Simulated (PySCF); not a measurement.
# C₆H₇F₂O+: a tour of settings, part 2 of 3

PySCF 2.14.0. Atoms count from 0. Earlier steps stand in the parts before.

**4. J couplings: B3LYP/3-21G**

Job settings and geometry (Å):

```
{"job": {"kind": "j", "xc": "B3LYP", "basis": "3-21G"}, "charge": 1, "multiplicity": 1}
F      2.627408     0.478062     0.824066
C      2.262056    -0.805889     0.870497
F      2.449761    -1.309126    -0.352276
O      0.917012    -0.902263     1.219944
C     -0.016394    -0.332956     0.502034
C     -1.375705    -0.424362     0.854332
C     -2.116280     0.261645    -0.063386
C     -1.277610     0.862997    -1.103969
C      0.147768     0.462221    -0.729360
H      2.858162    -1.354026     1.614048
H     -1.740766    -0.955638     1.714805
H     -3.189616     0.361446    -0.042129
H     -1.421169     1.948086    -1.140410
H     -1.574589     0.510190    -2.097157
H      0.800532     1.328185    -0.565394
H      0.641833    -0.119628    -1.517057
```

Level: B3LYP/3-21G indirect spin-spin coupling, non-relativistic, gas phase.

Output:

```text
coarse grid: 14120 points
cycle   1  E = -504.4573828326  dE =  1.768e+00  |g| = 8.764e-01  |ddm| = 4.108e+00
cycle   2  E = -504.3033638996  dE =  1.540e-01  |g| = 1.329e+00  |ddm| = 1.664e+00
cycle   3  E = -504.6150238852  dE = -3.117e-01  |g| = 6.981e-02  |ddm| = 9.339e-01
cycle   4  E = -504.6152805502  dE = -2.567e-04  |g| = 6.006e-02  |ddm| = 1.294e-01
cycle   5  E = -504.6161989087  dE = -9.184e-04  |g| = 1.489e-02  |ddm| = 7.469e-02
cycle   6  E = -504.6162532002  dE = -5.429e-05  |g| = 2.553e-03  |ddm| = 1.865e-02
cycle   7  E = -504.6162542200  dE = -1.020e-06  |g| = 1.302e-03  |ddm| = 3.422e-03
final grid: 139272 points
cycle   8  E = -504.6949169897  dE = -2.636e-05  |g| = 3.684e-03  |ddm| = 2.029e-02
cycle   9  E = -504.6949148253  dE =  2.164e-06  |g| = 4.999e-03  |ddm| = 8.758e-03
cycle  10  E = -504.6949199184  dE = -5.093e-06  |g| = 7.727e-04  |ddm| = 5.213e-03
cycle  11  E = -504.6949200198  dE = -1.014e-07  |g| = 1.787e-04  |ddm| = 7.260e-04
cycle  12  E = -504.6949200238  dE = -3.962e-09  |g| = 9.336e-05  |ddm| = 2.163e-04
cycle  13  E = -504.6949200257  dE = -1.953e-09  |g| = 2.291e-05  |ddm| = 1.157e-04
cycle  14  E = -504.6949200259  dE = -1.379e-10  |g| = 6.107e-06  |ddm| = 3.155e-05
converged SCF energy = -504.6949200259

Indirect spin-spin couplings (Hz)
  i      j    bonds     total        FC       PSO       DSO        SD
  0 F    1 C    1   -328.908  -310.818   -25.236     1.492     5.654
  0 F    2 F    2     85.456    32.401    -1.766     0.071    54.751
  0 F    3 O    2     -4.844    -3.450     2.066    -0.067    -3.394
  0 F    4 C    3     -1.165     0.111    -0.975     0.124    -0.425
  0 F    5 C    4      0.497     0.799    -0.151    -0.190     0.040
  0 F    6 C    5      0.488     0.572     0.331    -0.174    -0.241
  0 F    7 C    5      0.298     0.459    -0.102    -0.105     0.047
  0 F    8 C    4      3.005     3.021    -0.010     0.230    -0.236
  0 F    9 H    2     52.729    56.588    -0.665    -0.577    -2.616
  0 F   10 H    5     -0.546    -0.109     0.435    -0.900     0.029
  0 F   11 H    6     -0.617    -0.112     0.368    -0.871    -0.002
  0 F   12 H    6     -0.221    -0.017    -0.002    -0.265     0.063
  0 F   13 H    6     -0.441     0.024     0.248    -0.727     0.014
  0 F   14 H    5      0.337     0.056    -1.859     1.983     0.158
  0 F   15 H    5     -1.279    -1.281    -0.071     0.254    -0.181
  1 C    2 F    1   -329.096  -310.934   -25.292     1.492     5.638
  1 C    9 H    1    165.464   163.905    -0.120     1.679         -
  1 C   10 H    4     -0.415    -0.276     0.090    -0.230         -
  1 C   12 H    5     -0.310    -0.163     0.067    -0.214         -
  1 C   13 H    5     -0.306    -0.158     0.068    -0.215         -
  1 C   14 H    4     -0.248    -0.229    -0.157     0.137         -
  1 C   15 H    4     -0.249    -0.228    -0.155     0.134         -
  2 F    3 O    2     -4.890    -3.474     2.046    -0.067    -3.395
  2 F    4 C    3     -1.176     0.088    -0.959     0.122    -0.427
  2 F    5 C    4      0.500     0.801    -0.151    -0.191     0.041
  2 F    6 C    5      0.473     0.568     0.325    -0.175    -0.244
  2 F    7 C    5      0.293     0.454    -0.101    -0.107     0.047
  2 F    8 C    4      2.853     2.873    -0.014     0.230    -0.235
  2 F    9 H    2     52.674    56.527    -0.664    -0.581    -2.609
  2 F   10 H    5     -0.546    -0.110     0.436    -0.901     0.030
  2 F   11 H    6     -0.622    -0.114     0.368    -0.874    -0.002
  2 F   12 H    6     -0.434     0.031     0.249    -0.727     0.013
  2 F   13 H    6     -0.217    -0.009     0.004    -0.275     0.063
  2 F   14 H    5     -1.203    -1.215    -0.084     0.275    -0.179
  2 F   15 H    5      0.319     0.036    -1.834     1.962     0.155
  3 O    9 H    2    -21.782   -21.950     0.216    -0.048         -
  3 O   10 H    3     -0.025    -0.199     0.235    -0.061         -
  3 O   11 H    4     -0.161    -0.380     0.043     0.176         -
  3 O   12 H    4     -1.507    -1.639    -0.025     0.156         -
  3 O   13 H    4     -1.492    -1.625    -0.025     0.157         -
  3 O   14 H    3     -0.865    -1.103     0.232     0.006         -
  3 O   15 H    3     -0.890    -1.123     0.226     0.006         -
  4 C    9 H    3      5.123     5.619     0.048    -0.544         -
  4 C   10 H    2     -0.994    -0.167    -0.653    -0.175         -
  4 C   11 H    3      7.081     7.747    -0.244    -0.421         -
  4 C   12 H    3      4.728     4.925     0.004    -0.201         -
  4 C   13 H    3      4.758     4.957     0.005    -0.203         -
  4 C   14 H    2     -2.614    -2.619    -0.174     0.179         -
  4 C   15 H    2     -2.619    -2.631    -0.170     0.182         -
  5 C    9 H    4     -0.166     0.048     0.090    -0.305         -
  5 C   10 H    1    131.990   130.755     0.239     0.995         -
  5 C   11 H    2      0.448     1.799    -0.957    -0.395         -
  5 C   12 H    3      3.453     3.834    -0.025    -0.356         -
  5 C   13 H    3      3.469     3.850    -0.024    -0.357         -
  5 C   14 H    3      0.202     0.524    -0.020    -0.302         -
  5 C   15 H    3      0.141     0.461    -0.021    -0.299         -
  6 C    9 H    5     -0.201     0.059     0.052    -0.312         -
  6 C   10 H    2     -1.696    -0.204    -1.048    -0.443         -
  6 C   11 H    1    127.909   127.993    -0.898     0.814         -
  6 C   12 H    2     -5.703    -5.463    -0.125    -0.116         -
  6 C   13 H    2     -5.677    -5.433    -0.127    -0.117         -
  6 C   14 H    3      5.384     5.716    -0.034    -0.298         -
  6 C   15 H    3      5.382     5.712    -0.036    -0.295         -
  7 C    9 H    5      0.191     0.397     0.126    -0.332         -
  7 C   10 H    3      5.892     6.276     0.123    -0.507         -
  7 C   11 H    2      1.940     2.513    -0.253    -0.321         -
  7 C   12 H    1    110.198   108.331     0.910     0.957         -
  7 C   13 H    1    110.228   108.363     0.909     0.956         -
  7 C   14 H    2     -2.943    -2.989     0.088    -0.042         -
  7 C   15 H    2     -2.992    -3.040     0.089    -0.041         -
  8 C   10 H    3      2.925     3.260     0.137    -0.472         -
  8 C   11 H    3      4.053     4.352     0.155    -0.454         -
  8 C   12 H    2     -2.157    -2.163     0.076    -0.070         -
  8 C   13 H    2     -2.147    -2.152     0.076    -0.071         -
  8 C   14 H    1    111.611   109.602     0.840     1.170         -
  8 C   15 H    1    111.405   109.391     0.845     1.169         -
  9 H   10 H    5     -0.446     0.049     0.262    -0.757         -
  9 H   11 H    6     -0.680     0.040     0.389    -1.108         -
  9 H   12 H    6     -0.866    -0.110     0.443    -1.198         -
  9 H   13 H    6     -0.868    -0.112     0.444    -1.201         -
  9 H   14 H    5     -1.128     0.003     0.494    -1.625         -
  9 H   15 H    5     -1.121     0.007     0.495    -1.623         -
 10 H   11 H    3      3.946     4.635     0.166    -0.855         -
 10 H   12 H    4     -2.403    -1.250     0.643    -1.796         -
 10 H   13 H    4     -2.404    -1.250     0.644    -1.798         -
 10 H   14 H    4     -0.925     0.178     0.652    -1.754         -
 10 H   15 H    4     -0.928     0.172     0.649    -1.749         -
 11 H   12 H    3      1.805     2.323     0.279    -0.798         -
 11 H   13 H    3      1.811     2.329     0.279    -0.798         -
 11 H   14 H    4     -2.688    -1.669     0.673    -1.692         -
 11 H   15 H    4     -2.712    -1.694     0.671    -1.689         -
 12 H   13 H    2    -24.681   -23.948     1.020    -1.753         -
 12 H   14 H    3      1.438     1.116    -0.344     0.667         -
 12 H   15 H    3     -2.234    -1.212     0.719    -1.740         -
 13 H   14 H    3     -2.187    -1.174     0.712    -1.724         -
 13 H   15 H    3      1.431     1.109    -0.345     0.667         -
 14 H   15 H    2    -22.591   -22.422     0.800    -0.969         -
```

Wall time 7.2 s (1 thread of AMD EPYC 9R45, shared host); peak memory 0.65 GiB.

The basis is not made for couplings: without tight functions at the nuclei these values are rough.

Beyond four bonds or across contacts, the largest of 1 Hz or more: F0–H15 -1.3 Hz, F2–H14 -1.2 Hz, H9–H14 -1.1 Hz, H9–H15 -1.1 Hz.

A choice of the couplings up to four bonds, sorted by the number of bonds, with means over like pairs; isotopes 13C, 19F, 1H, 17O:

```tsv
pair	bonds	J (Hz)	Fermi contact (Hz)	dihedral (°)
F0–C1	1	-329.0	-310.9	–
C1–H9	1	165.5	163.9	–
C5–H10	1	132.0	130.8	–
C6–H11	1	127.9	128.0	–
C8–H14	1	111.5	109.5	–
C7–H12	1	110.2	108.3	–
F0–F2	2	85.5	32.4	–
F0–H9	2	52.7	56.6	–
H12–H13	2	-24.7	-23.9	–
H14–H15	2	-22.6	-22.4	–
O3–H9	2	-21.8	-21.9	–
C6–H12	2	-5.7	-5.4	–
F0–O3	2	-4.9	-3.5	–
C7–H14	2	-3.0	-3.0	–
C4–H14	2	-2.6	-2.6	–
C4–H11	3	7.1	7.7	-180
C7–H10	3	5.9	6.3	180
C6–H14	3	5.4	5.7	-121
C4–H9	3	5.1	5.6	180
C4–H12	3	4.7	4.9	120
C8–H11	3	4.1	4.4	-180
H10–H11	3	3.9	4.6	0
C5–H12	3	3.5	3.8	-122
C8–H10	3	2.9	3.3	180
F0–C8	4	2.9	2.9	–
H11–H14	4	-2.7	-1.7	–
H10–H12	4	-2.4	-1.2	–
O3–H12	4	-1.5	-1.6	–
```

The spin-dipole term was solved for some atoms only; pairs without it lack that part.

The response was solved for the nuclei of F, H alone, so couplings that need other nuclei can be missing.

Quadrupole couplings from the field gradients of the same density:

```tsv
atom	isotope	eQq/h (MHz)	η
O3	17O	-9.122	0.03
```

Joined with the shifts from before (PBE0/pcSseg-1, unscaled), the couplings predict the line list below for 300 MHz.

1H NMR δ 10.38 (dtt, J = 3.9, 2.7, 1.8 Hz, 1H), 7.69 (dt, J = 3.9, 2.4 Hz, 1H), 7.65 (tt, J = 52.7, 1.1 Hz, 1H), 4.26 (m, 2H), 4.07 (m, 2H).

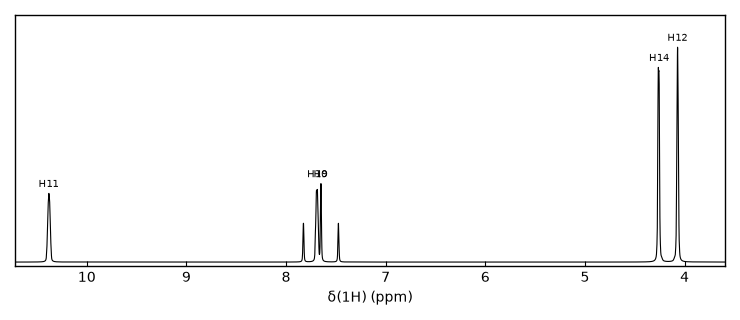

Simulated proton spectrum at 300 MHz, by exact diagonalisation of each spin system; lines 1.2 Hz wide, exchangeable protons uncoupled.

**5. Ultraviolet spectrum: PBE0/def2-SVPD**

Same as in step 4 but for these lines:

```diff
@@ -1,2 +1,2 @@
-{"job": {"kind": "j", "xc": "B3LYP", "basis": "3-21G"}, "charge": 1, "multiplicity": 1}
+{"job": {"kind": "uv", "xc": "PBE0", "basis": "def2-SVPD", "nstates": 6, "ntriplets": 0, "tda": true, "scf": {"damp": 0.9, "max_cycle": 95}}, "charge": 1, "multiplicity": 1}
 F      2.627408     0.478062     0.824066
```

Level: TDA PBE0/def2-SVPD, vertical, gas phase, core orbitals frozen in the response.

Output:

```text
damping 0.90 in the first 6 cycles
final grid: 139272 points
cycle   1  E = -506.4536425098  dE =  1.891e+00  |g| = 8.278e-01  |ddm| = 7.272e+00
cycle   2  E = -506.5040123040  dE = -5.037e-02  |g| = 6.491e-01  |ddm| = 2.604e-01
cycle   3  E = -506.5348815272  dE = -3.087e-02  |g| = 5.090e-01  |ddm| = 2.064e-01
cycle   4  E = -506.5537537831  dE = -1.887e-02  |g| = 3.999e-01  |ddm| = 1.645e-01
cycle   5  E = -506.5653111636  dE = -1.156e-02  |g| = 3.153e-01  |ddm| = 1.321e-01
cycle   6  E = -506.5583561489  dE =  6.955e-03  |g| = 3.881e-01  |ddm| = 1.062e+00
cycle   7  E = -506.5382269623  dE =  2.013e-02  |g| = 5.129e-01  |ddm| = 1.184e+00
cycle   8  E = -506.5850377937  dE = -4.681e-02  |g| = 3.426e-02  |ddm| = 6.598e-01
cycle   9  E = -506.5852776054  dE = -2.398e-04  |g| = 1.015e-02  |ddm| = 7.662e-02
cycle  10  E = -506.5853016437  dE = -2.404e-05  |g| = 3.497e-03  |ddm| = 2.546e-02
cycle  11  E = -506.5853046319  dE = -2.988e-06  |g| = 1.043e-03  |ddm| = 8.643e-03
cycle  12  E = -506.5853048554  dE = -2.235e-07  |g| = 3.186e-04  |ddm| = 1.716e-03
cycle  13  E = -506.5853048740  dE = -1.860e-08  |g| = 6.478e-05  |ddm| = 4.960e-04
cycle  14  E = -506.5853048749  dE = -8.491e-10  |g| = 1.787e-05  |ddm| = 1.259e-04
converged SCF energy = -506.5853048749

Static polarisability (au): isotropic 70.117, principal 48.900 66.984 94.467

Singlet excitations
state   eV       nm        f      main configurations
  1   5.7174    216.9   0.47236   H->L 0.92
  2   5.8045    213.6   0.00188   H-1->L 0.74, H-3->L 0.23
  3   6.1751    200.8   0.00067   H-3->L 0.65, H-1->L 0.18, H-4->L 0.13
  4   6.5862    188.2   0.00170   H-4->L 0.57, H-5->L 0.37
  5   6.8011    182.3   0.11740   H-2->L 0.94
  6   6.8710    180.4   0.00028   H-5->L 0.58, H-4->L 0.28
```

Run time: 23 s. Hardware: 1 thread of AMD EPYC 9R45, shared host; peak memory 0.95 GiB.

Despite heavy damping, the SCF converged in 14 cycles.

This run: HOMO -13.86 eV, LUMO -8.05 eV; lowest singlet 5.72 eV.

(Part 2 of 3 ends here.)
